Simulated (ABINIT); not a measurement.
# Li2HF (R-3m): third-order response, part 2 of 3

Wanted: vibrational spectra of Li2HF (R-3m) from linear and non-linear response.

ABINIT 10.8.3; DFT LDA, scalar-relativistic, plane waves, PseudoDojo norm-conserving pseudopotentials.

So far. Step 4 (Relaxation): The volume changes by +0.1 % in this run and stands -9.5 % from the first cell. Step 5 (Ground state): The cell stands at -2.3 GPa: the relaxation ran with a smoothed and higher cutoff and on another k mesh. The relaxed cell has a = 2.762, c = 13.666 Å (conventional setting).

The structure was built from a prototype and need not be the compound's stable phase.

## 7. Zone-centre response

The derivative of the wavefunctions by k comes first, since the response to a field is built on it; then the field and the displacements that symmetry doesn't supply are solved at q = 0. By the 2n+1 theorem the first-order wavefunctions also give third derivatives: Raman tensors and the non-linear susceptibility.

It reads the wavefunctions written in step 5.

Input file dfpt_gamma.abi:

```
ndtset 3

# common to the responses
getwfk_filepath "gso_WFK"
kptopt 2
nqpt 1
qpt 0.0 0.0 0.0
asr 0
chneut 0

# d/dk
rfelfd1 2
rfdir1 1 1 1
iscf1 -3
tolwfr1 1.0d-20

# displacements, field
rfphon2 1
rfatpol2 1 4
rfdir2 1 1 1
rfelfd2 3
getddk2 1
tolvrs2 1.0d-10
prepanl2 1
prtden2 1

# third order
optdriver3 5
getden_filepath3 "gso_DEN"
get1den3 2
get1wf3 2
getddk3 1
d3e_pert1_elfd3 1
d3e_pert1_phon3 1
d3e_pert1_atpol3 1 4
d3e_pert1_dir3 1 1 1
d3e_pert2_elfd3 1
d3e_pert2_dir3 1 1 1
d3e_pert3_elfd3 1
d3e_pert3_dir3 1 1 1
usepead3 1
tolvrs3 1.0d-10

# basis, mesh and filling
ecut 34.0
ngkpt 9 9 9
nshiftk 1
shiftk 0.5 0.5 0.5
istwfk *1
occopt 1
nband 7
nstep 100
diemac 9.0
prtebands 0
prtgsr 0

# cell and atoms
acell 9.12009369 9.12009369 9.12009369
rprim 
    0.2861060152 0.1651833849 0.9438526354
    -0.2861060152 0.1651833849 0.9438526354
    0.0 -0.3303667698 0.9438526354
ntypat 3
znucl 3 9 1
natom 4
typat 1 1 2 3
xred 
    0.7488693401 0.7488693401 0.7488693401
    0.2511306599 0.2511306599 0.2511306599
    0.0 0.0 0.0
    0.5 0.5 0.5
pp_dirpath "./pseudo"
pseudos "Li.upf, F.upf, H.upf"
```

Launch:

```sh
$ OMP_NUM_THREADS=1 mpirun -n 4 abinit dfpt_gamma.abi > dfpt_gamma.log
```

Numbers of over 12 decimals in the logs are rounded to 6 here.

dfpt_gamma.abo, the main output file:

```text
[banners, grids, parts of the stress and lines that vanish by symmetry left out]
- input  file    -> dfpt_gamma.abi
- output file    -> dfpt_gamma.abo
- root for input  files -> dfpt_gammai
[...]
DATASET    1 : space group R-3 m (#166); Bravais hR (rhombohedral)
[...]
nfft =      110592          nkpt =         365
[...]
DATASET    2 : space group R-3 m (#166); Bravais hR (rhombohedral)
[...]
nfft =      110592          nkpt =         365
[...]
DATASET    3 : space group R-3 m (#166); Bravais hR (rhombohedral)
[...]
mpw =        1936          nfft =      110592          nkpt =         365
[...]
== DATASET  1 ==================================================================
[...]
cutoff_energies: {ecut:  34.0, pawecutdg:  -1.0, }
[...]
-  1.00000   1.00000  180309                  znucl, zion, pspdat
[...]
Perturbation : derivative vs k along direction   1
[...]
-ETOT  1  -29.539679460954     -2.954E+01 9.352E-02 0.000E+00
 ETOT  2  -29.562080350884     -2.240E-02 8.628E-04 0.000E+00
 ETOT  3  -29.562127323079     -4.697E-05 4.015E-06 0.000E+00
 ETOT  4  -29.562127520651     -1.976E-07 3.435E-08 0.000E+00
 ETOT  5  -29.562127521670     -1.019E-09 2.033E-10 0.000E+00
[...]
At SCF step   10   max residual=  1.00E-20 < tolwfr=  1.00E-20 =>converged.
[...]
Perturbation : derivative vs k along direction   2
[...]
-ETOT  1  -29.539782462688     -2.954E+01 9.576E-02 0.000E+00
[...]
At SCF step   10   max residual=  1.00E-20 < tolwfr=  1.00E-20 =>converged.
[...]
Perturbation : derivative vs k along direction   3
[...]
-ETOT  1  -29.539639766022     -2.954E+01 9.352E-02 0.000E+00
[...]
At SCF step   10   max residual=  1.00E-20 < tolwfr=  1.00E-20 =>converged.
[...]
1        1       0.3656047540   -0.0000000000
     1        2       0.0000000000   -0.0000000000
     1        3       0.0000000000   -0.0000000000
     2        1       0.0000000000   -0.0000000000
     2        2       0.3656047540   -0.0000000000
     2        3       0.0000000001   -0.0000000000
     3        1       0.0000000000   -0.0000000000
     3        2       0.0000000001   -0.0000000000
     3        3       5.9683942260   -0.0000000000
[...]
== DATASET  2 ==================================================================
[...]
cutoff_energies: {ecut:  34.0, pawecutdg:  -1.0, }
[...]
Perturbation : displacement of atom   1   along direction   1
[...]
-ETOT  1   4.948698     -2.848E+03 1.596E+01 6.538E+02
[...]
At SCF step   10       vres2   =  1.78E-11 < tolvrs=  1.00E-10 =>converged.
[...]
Perturbation : displacement of atom   3   along direction   1
[...]
-ETOT  1   7.849227     -8.194E+03 1.079E+01 1.881E+04
[...]
At SCF step   10       vres2   =  1.16E-11 < tolvrs=  1.00E-10 =>converged.
[...]
Perturbation : displacement of atom   4   along direction   1
[...]
-ETOT  1   4.461820     -8.714E+01 4.606E-01 2.598E+04
[...]
At SCF step    9       vres2   =  3.18E-11 < tolvrs=  1.00E-10 =>converged.
[...]
Perturbation : homogeneous electric field along direction   1
[...]
-ETOT  1  -64.042313006400     -6.404E+01 2.680E+00 4.528E+03
[...]
At SCF step    9       vres2   =  1.38E-11 < tolvrs=  1.00E-10 =>converged.
[...]
Perturbation : homogeneous electric field along direction   2
[...]
-ETOT  1  -64.042438574237     -6.404E+01 2.680E+00 4.528E+03
[...]
At SCF step    9       vres2   =  1.37E-11 < tolvrs=  1.00E-10 =>converged.
[...]
Perturbation : homogeneous electric field along direction   3
[...]
-ETOT  1  -64.042284126167     -6.404E+01 2.680E+00 4.528E+03
[...]
ETOT  8  -64.623837750113     -1.094E-12 4.067E-15 3.702E-10
 ETOT  9  -64.623837750113     -1.421E-14 2.216E-16 1.380E-11
 At SCF step    9       vres2   =  1.38E-11 < tolvrs=  1.00E-10 =>converged.
[...]
Dielectric tensor, in cartesian coordinates,
[...]
1    6   1    6         3.0172478515        -0.0000000000
   1    6   2    6         0.0000000000        -0.0000000000
   1    6   3    6        -0.0000000000        -0.0000000000
   2    6   1    6         0.0000000000        -0.0000000000
   2    6   2    6         3.0172478517        -0.0000000000
   2    6   3    6        -0.0000000000        -0.0000000000
   3    6   1    6         0.0000000000        -0.0000000000
   3    6   2    6        -0.0000000000        -0.0000000000
   3    6   3    6         2.7067158390        -0.0000000000
  Effective charges, in cartesian coordinates,
[...]
1    1   1    6         0.9941745826         0.0000000000
   2    1   1    6        -0.0000000000         0.0000000000
   3    1   1    6        -0.0000000000         0.0000000000
   1    2   1    6         0.9941745826         0.0000000000
   2    2   1    6        -0.0000000000         0.0000000000
[...]
Effective charges, in cartesian coordinates,
[...]
2    6   1    4         0.0000000000         0.0000000000
   3    6   1    4        -0.0000000000         0.0000000000
   1    6   2    4         0.0000000000         0.0000000000
   2    6   2    4        -0.8651215689         0.0000000000
   3    6   2    4         0.0000000000         0.0000000000
   1    6   3    4         0.0000000000         0.0000000000
   2    6   3    4         0.0000000000         0.0000000000
   3    6   3    4        -0.6561159982         0.0000000000
  Phonon wavevector (reduced coordinates) :  0.00000  0.00000  0.00000
 Phonon energies in Hartree :
[...]
Phonon frequencies in cm-1    :
-  2.114170E+00  2.114170E+00  2.464827E+00  2.987993E+02  2.987993E+02
-  3.035400E+02  3.035400E+02  3.305199E+02  5.935748E+02  7.446497E+02
-  7.446497E+02  1.026609E+03
  Phonon at Gamma, with non-analyticity in the
[...]
Phonon energies in Hartree :
[...]
Phonon frequencies in cm-1    :
-  2.114170E+00  2.118288E+00  2.464827E+00  2.987993E+02  3.035400E+02
-  3.035400E+02  3.305199E+02  3.780541E+02  5.935748E+02  7.446497E+02
-  1.026609E+03  1.045773E+03
  Phonon at Gamma, with non-analyticity in the
[...]
Phonon energies in Hartree :
[...]
Phonon frequencies in cm-1    :
-  2.114170E+00  2.118288E+00  2.464827E+00  2.987993E+02  3.035400E+02
-  3.035400E+02  3.305199E+02  3.780541E+02  5.935748E+02  7.446497E+02
-  1.026609E+03  1.045773E+03
  Phonon at Gamma, with non-analyticity in the
[...]
Phonon energies in Hartree :
[...]
Phonon frequencies in cm-1    :
-  2.114170E+00  2.114170E+00  2.468759E+00  2.987993E+02  2.987993E+02
-  3.035400E+02  3.035400E+02  5.519813E+02  5.935748E+02  7.446497E+02
-  7.446497E+02  1.166465E+03
[...]
== DATASET  3 ==================================================================
[...]
cutoff_energies: {ecut:  34.0, pawecutdg:  -1.0, }
[...]
j1 : displacement of atom   1 along direction   1
[...]
j1 : displacement of atom   1 along direction   1
[...]
j2 : displacement of atom   1 along direction   1
[...]
j2 : displacement of atom   1 along direction   1
[...]
j2 : displacement of atom   1 along direction   1
[...]
j2 : displacement of atom   1 along direction   1
[...]
1          1        0.000000000       -0.008822179       -0.006433335
[...]
1          2       -0.008822179       -0.000000000       -0.000000000
[...]
1          3       -0.011424515       -0.000000000       -0.000000000
[...]
2          1       -0.000000000        0.008822179        0.006433335
[...]
2          2        0.008822179       -0.000000000       -0.000000000
[...]
2          3        0.011424515       -0.000000000       -0.000000000
[...]
3          1       -0.000000000       -0.000000000       -0.000000000
[...]
3          2       -0.000000000       -0.000000000       -0.000000000
[...]
3          3       -0.000000000       -0.000000000       -0.000000000
[...]
4          1       -0.000000000       -0.000000000       -0.000000000
[...]
4          2       -0.000000000       -0.000000000       -0.000000000
[...]
4          3       -0.000000000       -0.000000000       -0.000000000
[...]
strten2     0.0000000000E+00  0.0000000000E+00  0.0000000000E+00
           strten3     0.0000000000E+00  0.0000000000E+00  0.0000000000E+00
================================================================================
```

Elapsed: 8.7 min, on 4 MPI ranks of Arm Neoverse V2, shared host.

This step gave:

* miss of the charge sum rule: 0.001803 e
* largest acoustic frequency at the zone centre before the sum rule: 2.46 cm⁻¹
* highest optical zone-centre mode (no LO-TO term): 1027 cm⁻¹
* lowest optical zone-centre mode: 298.8 cm⁻¹
* mean high-frequency dielectric constant: 2.914
* largest Born charge in size (third of the trace): 1.211 e

Born charge (rows field, columns displacement), before the sum rule (e), principal values of the symmetric part by kind of site:

```
atom  atoms with these values    low  middle   high   mean
 Li1                        2   0.99    0.99   1.02   1.00
  F3                        1  -1.39   -1.12  -1.12  -1.21
  H4                        1  -0.87   -0.87  -0.66  -0.80
```

In full for F3:

```
-1.12  0.00  0.00
 0.00 -1.12  0.00
 0.00  0.00 -1.39
```

High-frequency dielectric tensor:

```
3.02 0.00 0.00
0.00 3.02 0.00
0.00 0.00 2.71
```

The acoustic modes at Γ come out as far as 2.5 cm⁻¹ from zero, where they should vanish, a small numerical error; the Born charges miss their sum rule by 0.0018 e, which is good.

## 8. Zone-centre analysis

anaddb reads the merged derivatives, imposes the acoustic sum rule and charge neutrality, and adds the LO-TO term along chosen directions.

Input file anaddb.abi:

```
ddb_filepath "gamma_DDB"
output_file "anaddb.abo"
outdata_prefix "anaddb"
asr 1
chneut 1
enunit 2
eivec 1
nph1l 1
qph1l 0.0 0.0 0.0 1.0
dieflag 1
nph2l 3
qph2l 
    1.0 0.0 0.0 0.0
    0.0 0.0 1.0 0.0
    1.0 1.0 1.0 0.0
nlflag 1
ramansr 1
alphon 1
prtmbm 1
```

Input file mrgddb.in:

```
gamma_DDB
merged
3
dfpt_gammao_DS2_DDB
dfpt_gammao_DS3_DDB
gso_DDB
```

Launch:

```sh
$ mrgddb < mrgddb.in > mrgddb.log
$ OMP_NUM_THREADS=1 anaddb anaddb.abi > anaddb.log
```

anaddb.abo, the main output file:

```text
[banners, grids, parts of the stress and lines that vanish by symmetry left out]
-outvars_anaddb: echo values of input variables ----------------------

 Flags :
[...]
Dielectric Tensor and Effective Charges
[...]
Effective charge tensors after
[...]
1          1       -0.000000000       -0.008822179       -0.006433335
[...]
1          2       -0.008822179       -0.000000000       -0.000000000
[...]
1          3       -0.011424515       -0.000000000       -0.000000000
[...]
2          1       -0.000000000        0.008822179        0.006433335
[...]
2          2        0.008822179       -0.000000000       -0.000000000
[...]
2          3        0.011424515       -0.000000000       -0.000000000
[...]
3          1       -0.000000000       -0.000000000       -0.000000000
[...]
3          2       -0.000000000       -0.000000000       -0.000000000
[...]
3          3       -0.000000000       -0.000000000       -0.000000000
[...]
4          1       -0.000000000       -0.000000000       -0.000000000
[...]
4          2       -0.000000000       -0.000000000       -0.000000000
[...]
4          3       -0.000000000       -0.000000000       -0.000000000
[...]
Phonon wavevector (reduced coordinates) :  0.00000  0.00000  0.00000
 Phonon energies in Hartree :
[...]
Phonon energies in meV     :
-  0.000000E+00  0.000000E+00  0.000000E+00  3.704568E+01  3.704568E+01
-  3.763419E+01  3.763419E+01  4.097840E+01  7.359389E+01  9.232481E+01
-  9.232481E+01  1.272833E+02
 Phonon frequencies in cm-1    :
-  0.000000E+00  0.000000E+00  0.000000E+00  2.987936E+02  2.987936E+02
-  3.035402E+02  3.035402E+02  3.305131E+02  5.935747E+02  7.446498E+02
-  7.446498E+02  1.026609E+03
 Phonon frequencies in Thz     :
-  0.000000E+00  0.000000E+00  0.000000E+00  8.957605E+00  8.957605E+00
-  9.099906E+00  9.099906E+00  9.908534E+00  1.779492E+01  2.232404E+01
-  2.232404E+01  3.077695E+01
 Phonon energies in Kelvin  :
-  0.000000E+00  0.000000E+00  0.000000E+00  4.298973E+02  4.298973E+02
-  4.367266E+02  4.367266E+02  4.755346E+02  8.540216E+02  1.071385E+03
-  1.071385E+03  1.477061E+03
[...]
-  1  0.00000000E+00  0.00000000E+00 -4.02341447E-03
-     0.00000000E+00  0.00000000E+00  0.00000000E+00
-  2  0.00000000E+00  0.00000000E+00 -4.02341447E-03
-     0.00000000E+00  0.00000000E+00  0.00000000E+00
-  3  0.00000000E+00  0.00000000E+00 -4.02341457E-03
-     0.00000000E+00  0.00000000E+00  0.00000000E+00
-  4  0.00000000E+00  0.00000000E+00 -4.02341479E-03
-     0.00000000E+00  0.00000000E+00  0.00000000E+00
[...]
-  1  4.81724706E-07  4.02341452E-03  0.00000000E+00
-     0.00000000E+00  0.00000000E+00  0.00000000E+00
-  2  4.81724706E-07  4.02341452E-03  0.00000000E+00
-     0.00000000E+00  0.00000000E+00  0.00000000E+00
-  3  4.81724654E-07  4.02341409E-03  0.00000000E+00
-     0.00000000E+00  0.00000000E+00  0.00000000E+00
-  4  4.81725625E-07  4.02342220E-03  0.00000000E+00
-     0.00000000E+00  0.00000000E+00  0.00000000E+00
[...]
-  1  4.02341452E-03 -4.81724285E-07  0.00000000E+00
-     0.00000000E+00  0.00000000E+00  0.00000000E+00
-  2  4.02341452E-03 -4.81724285E-07  0.00000000E+00
-     0.00000000E+00  0.00000000E+00  0.00000000E+00
-  3  4.02341409E-03 -4.81724233E-07  0.00000000E+00
-     0.00000000E+00  0.00000000E+00  0.00000000E+00
-  4  4.02342220E-03 -4.81725204E-07  0.00000000E+00
-     0.00000000E+00  0.00000000E+00  0.00000000E+00
[...]
-  1  0.00000000E+00  4.65731008E-03  0.00000000E+00
-     0.00000000E+00  0.00000000E+00  0.00000000E+00
-  2  0.00000000E+00  4.65731008E-03  0.00000000E+00
-     0.00000000E+00  0.00000000E+00  0.00000000E+00
[...]
-     1         -0.000000     0.000000     0.000000     0.000000
-     2         -0.000000    -0.000001    -0.000000     0.000001
-     3         -0.000001    -0.000000     0.000000     0.000001
-     4          1.354893     0.000000    -0.000000     1.354893
-     5         -0.000000    -1.354893    -0.000000     1.354893
-     6          0.000000    -0.000000    -0.000000     0.000000
[...]
-   1     Real    0.0000E+00  0.0000E+00  0.0000E+00  0.0000E+00  0.0000E+00  0.0000E+00  0.0000E+00
[...]
-   2     Real    0.0000E+00  0.0000E+00  0.0000E+00  0.0000E+00  0.0000E+00  0.0000E+00  0.0000E+00
[...]
-   3     Real    0.0000E+00  0.0000E+00  0.0000E+00  0.0000E+00  0.0000E+00  0.0000E+00  0.0000E+00
[...]
-   4     Real    1.1712E-04  0.0000E+00  0.0000E+00  0.0000E+00  0.0000E+00  0.0000E+00  1.1712E-04
[...]
-   5     Real    0.0000E+00  1.1712E-04  0.0000E+00  0.0000E+00  0.0000E+00  0.0000E+00  1.1712E-04
[...]
-   6     Real    0.0000E+00  0.0000E+00  0.0000E+00  0.0000E+00  0.0000E+00  0.0000E+00  0.0000E+00
[...]
-   7     Real    0.0000E+00  0.0000E+00  0.0000E+00  0.0000E+00  0.0000E+00  0.0000E+00  0.0000E+00
[...]
-  10     Real    4.8307E-04  0.0000E+00  0.0000E+00  0.0000E+00  0.0000E+00  0.0000E+00  4.8307E-04
[...]
-  11     Real    0.0000E+00  4.8307E-04  0.0000E+00  0.0000E+00  0.0000E+00  0.0000E+00  4.8307E-04
[...]
Phonon at Gamma, with non-analyticity in the
[...]
Phonon energies in Hartree :
[...]
Phonon energies in meV     :
[...]
-  1.272833E+02  1.296802E+02
 Phonon frequencies in cm-1    :
[...]
-  1.026609E+03  1.045941E+03
 Phonon frequencies in Thz     :
[...]
-  3.077695E+01  3.135654E+01
 Phonon energies in Kelvin  :
-  0.000000E+00  0.000000E+00  0.000000E+00  4.298973E+02  4.367266E+02
-  4.367266E+02  4.755346E+02  5.438231E+02  8.540216E+02  1.071385E+03
-  1.477061E+03  1.504876E+03
[...]
-  3  0.00000000E+00  0.00000000E+00  0.00000000E+00
[...]
-  4  0.00000000E+00  0.00000000E+00  0.00000000E+00
[...]
-        -0.000000003      -0.001152480      -0.000000000
[...]
-         0.000000004      -0.001580422      -0.001152480
-        -0.001580422      -0.000000004       0.000000003
-        -0.001152480       0.000000003       0.000000000
[...]
Phonon at Gamma, with non-analyticity in the
[...]
Phonon energies in Hartree :
[...]
Phonon energies in meV     :
-  0.000000E+00  0.000000E+00  0.000000E+00  3.704568E+01  3.704568E+01
-  3.763419E+01  3.763419E+01  6.842375E+01  7.359389E+01  9.232481E+01
-  9.232481E+01  1.446417E+02
 Phonon frequencies in cm-1    :
-  0.000000E+00  0.000000E+00  0.000000E+00  2.987936E+02  2.987936E+02
-  3.035402E+02  3.035402E+02  5.518747E+02  5.935747E+02  7.446498E+02
-  7.446498E+02  1.166614E+03
 Phonon frequencies in Thz     :
[...]
-  2.232404E+01  3.497421E+01
 Phonon energies in Kelvin  :
[...]
-  1.071385E+03  1.678497E+03
[...]
-  1  0.00000000E+00  3.53516870E-07 -4.02341453E-03
-     0.00000000E+00  0.00000000E+00  0.00000000E+00
-  2  0.00000000E+00  3.53516870E-07 -4.02341453E-03
-     0.00000000E+00  0.00000000E+00  0.00000000E+00
-  3  0.00000000E+00  3.53516832E-07 -4.02341451E-03
[...]
-  4  0.00000000E+00  3.53517544E-07 -4.02341472E-03
[...]
Phonon at Gamma, with non-analyticity in the
[...]
Phonon energies in Hartree :
[...]
Phonon energies in meV     :
[...]
-  1.138350E+02  1.385698E+02
 Phonon frequencies in cm-1    :
[...]
-  9.181410E+02  1.117641E+03
 Phonon frequencies in Thz     :
[...]
-  2.752517E+01  3.350603E+01
 Phonon energies in Kelvin  :
-  0.000000E+00  0.000000E+00  0.000000E+00  4.298973E+02  4.367266E+02
-  4.367266E+02  4.507208E+02  6.132999E+02  8.540216E+02  1.071385E+03
-  1.321000E+03  1.608036E+03
[...]
-  3  0.00000000E+00  0.00000000E+00  0.00000000E+00
[...]
-  4  0.00000000E+00  0.00000000E+00  0.00000000E+00
[...]
-        -0.001580422      -0.000000002       0.000000002
-        -0.001152480       0.000000002       0.000000000
[...]
Direction                     Dielectric constant
[...]
0.00000   0.00000   1.00000      9.74520155
   1.00000   1.00000   1.00000      9.59902387
-
```

The job ended after 0.69 s (1 thread).

Numbers from this step:

- mean static dielectric constant: 9.599
- highest mode moved by the LO-TO term: 1167 cm⁻¹

No LO-TO term; unit eigenvectors of the mass-weighted matrix, from anaddb's displacements. The modes at Γ (shares of kinetic energy by element, %):

```
mode  frequency (cm⁻¹)  Li %  F %  H %
   1               0.0    41   56    3
   2               0.0    41   56    3
   3               0.0    41   56    3
   4             298.8    55   44    1
   5             298.8    55   44    1
   6             303.5   100    0    0
   7             303.5   100    0    0
   8             330.5    58   41    0
   9             593.6   100    0    0
  10             744.6     4    0   96
  11             744.6     4    0   96
  12            1026.6     1    3   97
```

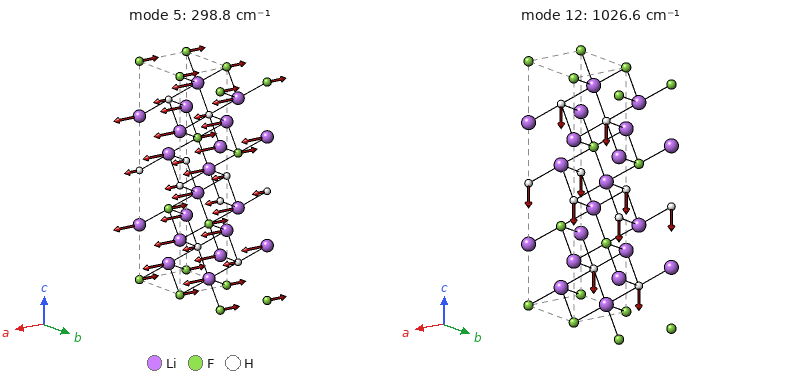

Displacement patterns of modes 5 and 12 at Γ; arrows are exaggerated. Bonds to atoms that aren't drawn are left out. 1×2×1 conventional cells are drawn. Some periodic images of atoms are drawn too.

From anaddb's Raman susceptibilities, degenerate modes summed; transverse modes, the longitudinal lines of polar modes are not listed. Raman lines, with heights relative to the strongest:

```csv
position (cm⁻¹),lines merged,"Raman activity (Å⁴/amu), powder, relative"
299,2,0.0
304,2,99
331,1,0.0
594,1,100
745,2,0.0
1027,1,0.0
```

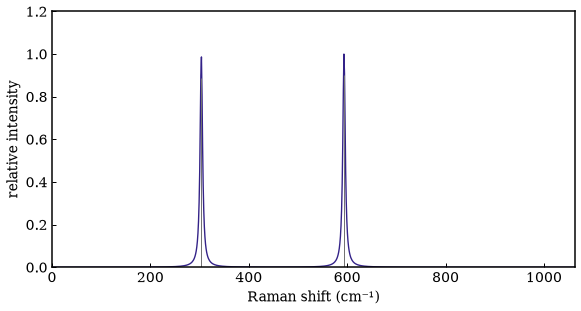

The Raman spectrum, broadened with Lorentzians of width 6 cm⁻¹; bars mark the lines.

Static dielectric tensor (ions relaxed, fixed cell):

```
9.53 0.00 0.00
0.00 9.53 0.00
0.00 0.00 9.75
```

The rule moves no optical mode by more than 0.1 cm⁻¹.

(Continued in part 3 of 3.)

[Host names and launcher messages were left out of these logs when they were recorded.]

[Logs are printed without paths, hosts, clocks, repeated set-up lines and the standing remarks that a program may print on its own settings, such as how far it seeks lower states.]

[Hosts, paths, dates, database ids (printed as entryN), source tags and the programs' standing remarks are cut or masked in the printed files.]
